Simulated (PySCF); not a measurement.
## Electronic structure of C6H4N2S in real space

Input file:

```
{"job": {"kind": "sp", "xc": "PBE0", "basis": "ma-def2-SVP", "d3": "d3bj", "grid": 2}, "charge": 0, "multiplicity": 1}
C     -1.440076     0.806892     0.159974
C     -1.536754    -0.618009     0.092493
C     -0.428760    -1.412168    -0.043484
C      0.842790    -0.778843    -0.116093
N      2.026962    -1.378656    -0.247276
S      3.145434    -0.200320    -0.274056
N      2.196086     1.110007    -0.123162
C      0.940931     0.664984    -0.045003
C     -0.234268     1.453870     0.094398
H     -2.358674     1.388585     0.266534
H     -2.525915    -1.078085     0.151479
H     -0.492943    -2.499778    -0.095853
H     -0.150918     2.540248     0.144707
```

Command:

```sh
OMP_NUM_THREADS=1 python redox_run.py task.json out
```

Geometry: PBE0-D3(BJ)/def2-SVP.

Level of theory: DFT single point, gas phase, functional PBE0 (PySCF 2.14.0, density-fitted response routines).

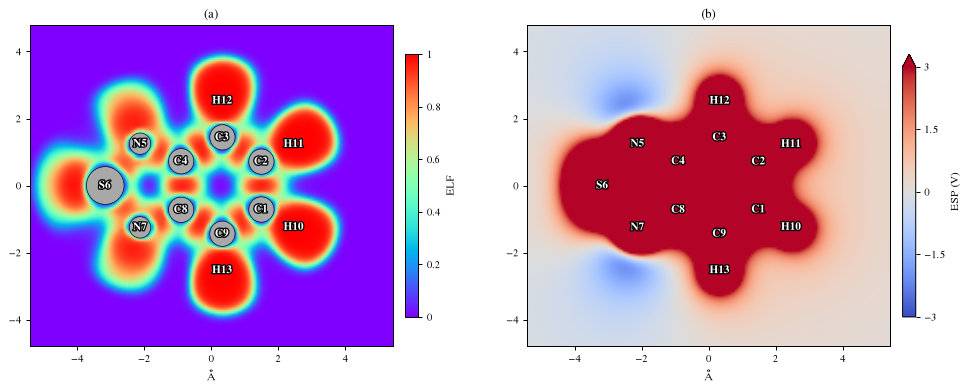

Figure 1. (a) ELF; (b) electrostatic potential on the molecular plane. Grey discs cover the atomic cores in the ELF map.

> Interpret the plot.

The section cuts through C, N, S and H sites.
C–N (1.33 Å): the ELF peaks at about 0.90 between the atoms; a covalent bond.
C–C (1.37 Å): the ELF peaks at about 0.95 between the atoms: localised, covalent bonding.
S–N (1.62 Å): the ELF peaks at about 0.90 between the atoms (localised, covalent bonding).
C–H (1.09 Å): the ELF climbs to about 1 towards the hydrogen, as it does in any bond to H; an ordinary covalent bond to hydrogen.
C–C (1.42 Å): the ELF peaks at about 0.95 between the atoms: localised, covalent bonding.
The ELF also peaks beside N7, S6 and N5, away from the bonds: lone-pair regions.
In this plane, outside the dense part of the molecule, the potential is most negative (−2.0 V) near N5 and N7.

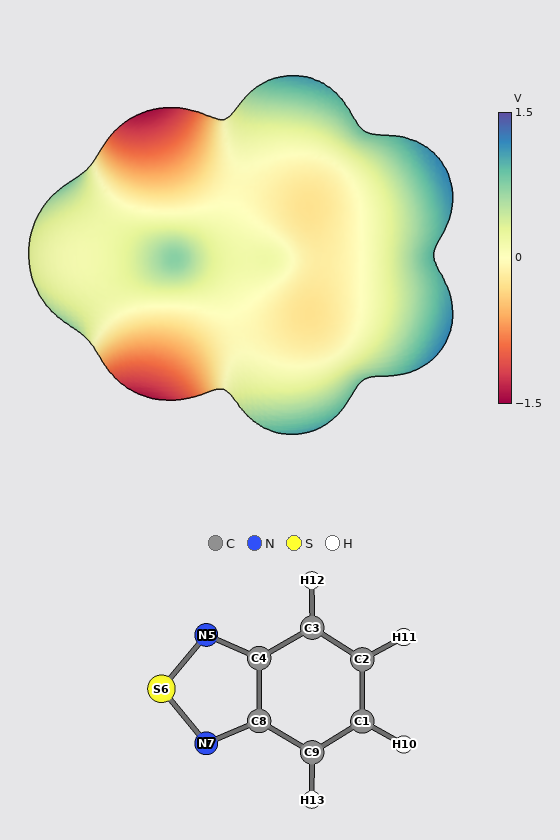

Figure 2. The molecular electrostatic potential painted on the density surface at 0.002 e/bohr³, seen across its widest extent; red is negative and blue positive. The bare structure is drawn below in the same view.

> Where is the surface potential most negative and most positive?

The most negative region (about −1.4 V, or −32 kcal/mol for a unit charge) lies over N5 and N7, the most positive (about +1.2 V, or +28 kcal/mol for a unit charge) over H10 and H11.

> How polar is the molecule by this calculation?

Its dipole moment is 1.95 D.

Cost: the PySCF run behind this (13 atoms in its input) needed 12 s (wall time) on one thread of Intel Xeon 6975P-C, with a peak memory of 0.64 GiB. The host was shared with other jobs.
